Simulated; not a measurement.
# What relaxation does to 33Al₂O₃–33CaO–33SiO₂ (mol %) glass

A 33Al₂O₃–33CaO–33SiO₂ (mol %) glass at 2.90 g/cm³. The cell comes from a melt at 4500 K, run with the pair potential of Pedone and co-workers (2006) and cooled to 300 K at 10 K/ps. After that the atoms were relaxed with PBE in the fixed cell. The density is an input, not a result. The plots compare the cell that the potential left with the relaxed one, as smoothed shares.

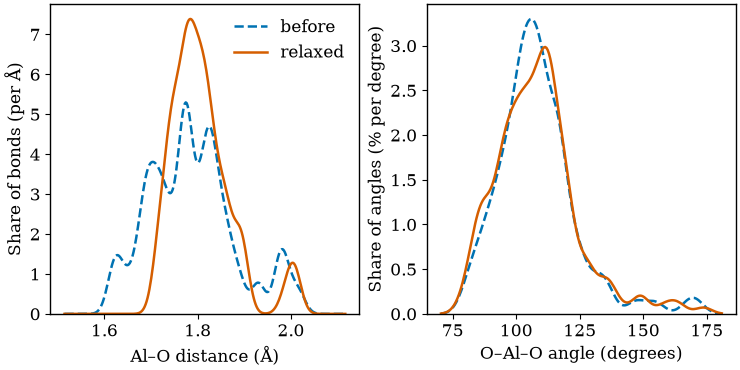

The mean Al–O bond goes from 1.787 to 1.809 Å, and its spread from 0.094 to 0.066 Å. The O–Al–O angles average 108.5° before and 108.3° after, with standard deviations of 15.8° and 16.2°. The relaxation frees 85 meV per atom; the start was a snapshot at 300 K, so about 39 meV of it is heat, and part of the first spread is thermal motion. One of the 26 Al atoms ends with another number of O neighbours.

Values given without a source come from calculations.

What the underlying runs cost (PBE, CaAl2SiO6, 130 atoms, k-mesh 1×1×1, cutoff 420 eV), all on 8 threads of Arm Neoverse V1, shared host:

| run | wall time |
| --- | --- |
| SCF | 12 s |
| relaxation of atoms | 2.3 min |
